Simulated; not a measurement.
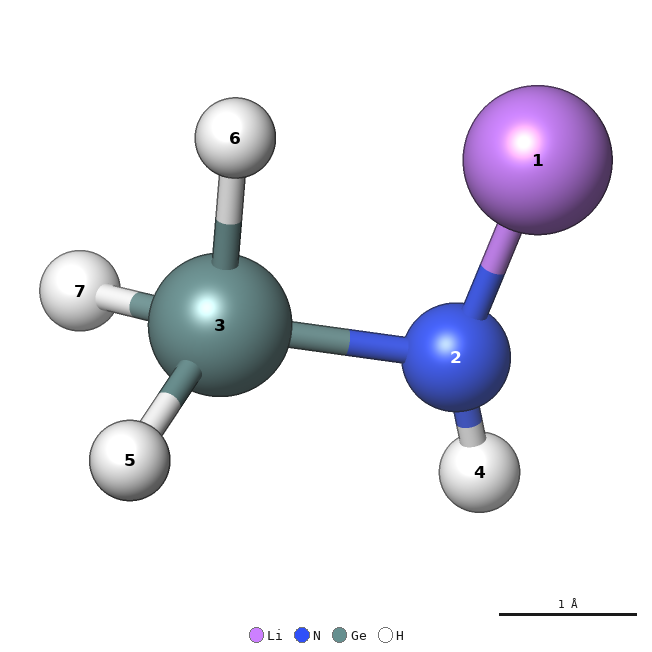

Orthographic view with a scale bar. Computed geometry: PBE0-D4/def2-TZVP optimisation. No frequency run is at hand to confirm it as a minimum.

Write Cartesian coordinates in Å in the frame of the picture: x to the right, y up, z towards the viewer, origin at the mean of the atomic positions.

```xyz
7
GeH4LiN
Li   1.71   1.14   0.37
N    1.11  -0.31  -0.37
Ge  -0.63  -0.07   0.06
H    1.28  -1.16  -0.90
H   -1.29  -1.07   1.05
H   -0.52   1.30   0.85
H   -1.66   0.18  -1.07
```

Time and hardware: the PBE0-D4/def2-TZVP run behind this (7 atoms in its input) took 20 s (wall time) on 2 threads of Arm Neoverse V1. The host was shared with other jobs. The program was a development build.
